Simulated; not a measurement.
```sh
dft run in.yaml --threads 2 --pin off --events-out ev --progress --plain --max-ram 4352MiB
```

```yaml
crystal:
  periodic: [false, false, false]
  atoms:
    - {symbol: C, position_ang: [-0.244178, -0.176715, -0.754702]}
    - {symbol: Al, position_ang: [0.238966, 0.514544, 0.961872]}
    - {symbol: S, position_ang: [0.522567, -1.500831, 0.386944]}
    - {symbol: H, position_ang: [-1.267891, -0.431582, -1.017590]}
    - {symbol: H, position_ang: [0.365714, -0.023674, -1.641646]}
    - {symbol: H, position_ang: [0.384823, 1.618258, 2.065120]}
basis:
  gaussian: {orbitals: def2-TZVPP}
hamiltonian: {xc: {name: wB97M-V}}
```

What structure does this define?

The molecule is CH₃AlS. This geometry has Cs symmetry.

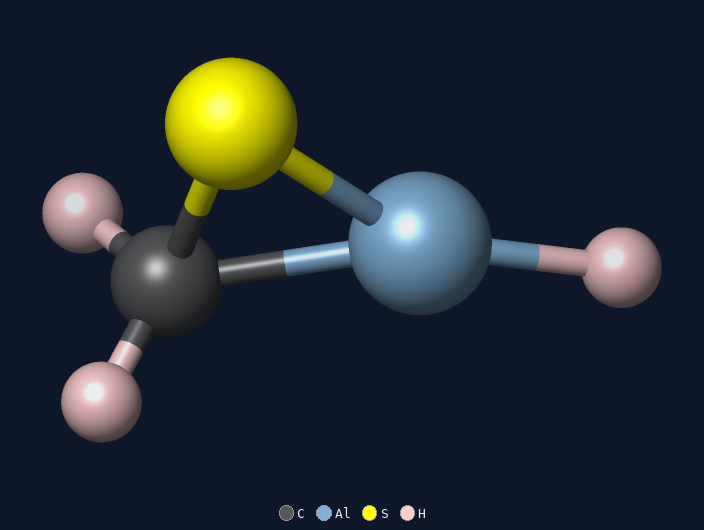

Run time: the wB97M-V/def2-TZVPP run behind this (6 atoms in its input) needed 6.5 s on 2 threads of Arm Neoverse V2. The host was shared, so the time is rough. The program was a development build.
